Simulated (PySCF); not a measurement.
## Electronic structure of C₄H₇F₂NSi₂ (SMILES N#C/C([SiH3])=C(/CF)[SiH2]F) in real space

```xyz
16

N     0.8257    2.8703    1.0329
C     0.7046    1.7589    0.7674
C     0.6017    0.3909    0.4717
Si    1.9936   -0.6695    1.2403
C    -0.4275   -0.0127   -0.2927
C    -0.6407   -1.4402   -0.6739
F     0.3160   -2.2876   -0.1686
Si   -1.7168    1.2019   -0.9641
F    -2.7331    0.2722   -1.8109
H     2.8396    0.2751    1.9736
H     2.7523   -1.2854    0.1572
H     1.3878   -1.6211    2.1653
H    -1.6092   -1.7961   -0.3033
H    -0.6223   -1.5531   -1.7643
H    -2.5274    1.7820    0.0916
H    -1.1519    2.1234   -1.9336
```

Geometry: GFN2-xTB.

All numbers below come from PBE0/pcSseg-1, SCF density, gas phase, non-relativistic in PySCF 2.14.0.

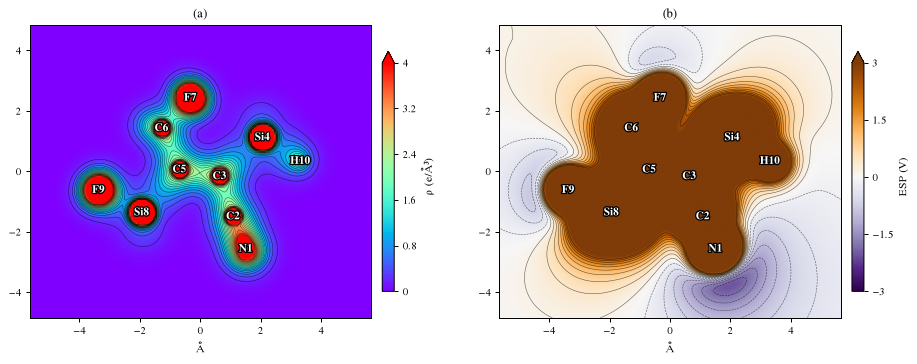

Figure 1. (a) electron density; (b) molecular electrostatic potential on the plane of atoms C3, Si4 and H10.

Question: Interpret the plot.

Answer: Atoms in the plane: N, C, Si, F and H.
C–N (1.15 Å): ρ is about 3.5 e/Å³ halfway.
C–C (1.34 Å): ρ at the midpoint is about 2.2 e/Å³.
C–F (1.37 Å): the density is about 2.1 e/Å³ at the midpoint, with its minimum of 1.6 e/Å³ about 0.5 Å from C.
Si–F (1.62 Å): ρ at the midpoint is about 1 e/Å³.
C–Si (1.89 Å): ρ is about 0.94 e/Å³ halfway.
In this plane, outside the dense part of the molecule, the potential is most negative (−2.0 V) near N1.

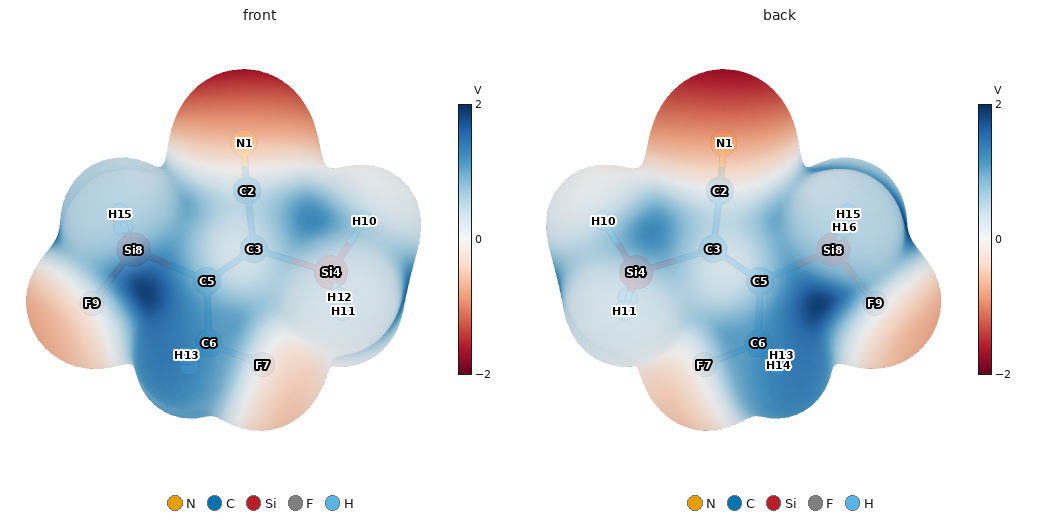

Figure 2. The electrostatic potential painted on the density surface at 0.002 e/bohr³, seen from the front and from behind; red is negative and blue positive.

Question: Describe the electrostatic potential map.

Answer: The most negative region (about −1.7 V, or −39 kcal/mol for a unit charge) lies over N1, the most positive (about +1.8 V, or +42 kcal/mol for a unit charge) over Si8. N1 is a likely acceptor of a hydrogen bond.

Question: What dipole moment does the calculation give?

Answer: Its dipole moment is 2.62 D.

Cost: the PBE0/pcSseg-1 NMR shielding run behind this (16 atoms in its input) took 77 s (wall time) on one thread of Arm Neoverse N1, with a peak memory of 0.91 GiB. The host was shared, so the time is rough.
